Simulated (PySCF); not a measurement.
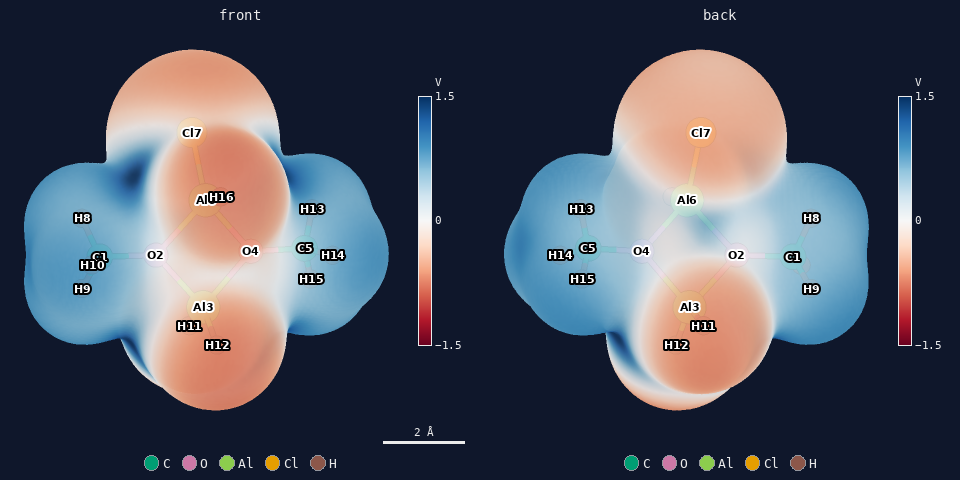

Figure 1: C2H9Al2ClO2 (SMILES C[O+]1[AlH2-][O+](C)[AlH-]1[Cl]). The molecular electrostatic potential painted on the density surface at 0.001 e/bohr³, seen from the front and from behind; red is negative and blue positive.

Geometry: GFN2-xTB.

Method: PySCF, CAM-B3LYP/def2-SVPD, SCF density, gas phase.

```xyz
16

C     2.4990   -0.0526   -0.8928
O     1.1773   -0.0389   -0.3749
Al    0.1826    1.3093    0.3642
O    -1.1560    0.0615    0.3289
C    -2.5416    0.1643    0.6203
Al   -0.1090   -1.3569   -0.2242
Cl   -0.6576   -2.3352   -1.9138
H     2.5633   -0.7591   -1.7227
H     2.7610    0.9469   -1.2452
H     3.2024   -0.3528   -0.1149
H    -0.0882    2.3975   -0.6990
H     0.6271    1.5837    1.8133
H    -3.1035   -0.5174   -0.0211
H    -2.7258   -0.0950    1.6639
H    -2.8737    1.1889    0.4422
H     0.2352   -2.1351    1.0416
```

Describe the electrostatic potential map.

The most negative region (about −0.7 V) lies over H12 and H16, the most positive (about +1.4 V) over Al3 and Al6.

How polar is the molecule by this calculation?

Its dipole moment is 0.77 D.

Cost: the TDDFT CAM-B3LYP/def2-SVPD run behind this (16 atoms in its input) took 2 min (wall time) on one thread of Arm Neoverse N1, with a peak memory of 1 GiB. The host was shared with other jobs.
